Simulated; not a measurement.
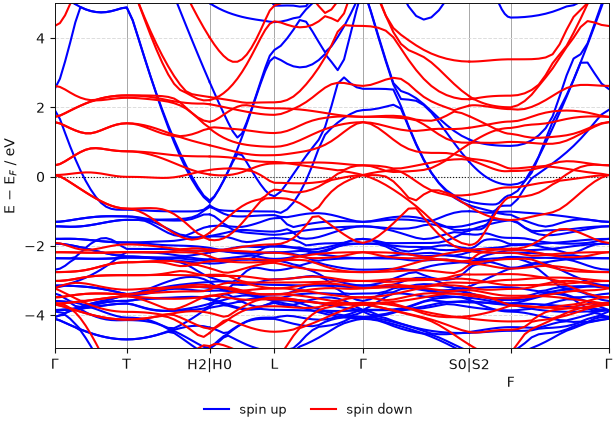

Band structure. Energies are counted from the Fermi level.

Q: What lattice type does the k path imply?

A: A rhombohedral lattice: the path Γ–T–H2|H0–L–Γ–S0|S2–F–Γ runs through the special points of its Brillouin zone.

Structure: Mn₂Cu₃, space group R-3m, 5 atoms in the cell.

DFT PBE, scalar-relativistic, plane waves, PAW, spin-polarised, 12×12×12 k mesh, 420 eV cutoff, Gaussian smearing of 0.1 eV.

Q: Is there a gap at the Fermi level?

A: A metal: bands cross the Fermi level along this path.

Q: On which lines of the path do bands cross the Fermi level?

A: Bands cross the Fermi level on every line of the path.

The structure is an invented one, so it need not be a known or stable phase. A lower state was found for this cell.

Timing: the run behind this (5 atoms in its input, 2 SCF iterations) took 3.3 min of wall time on one thread of Arm Neoverse V2, with a peak memory of 1.2 GiB. The host was shared with other jobs. The program was a development build.
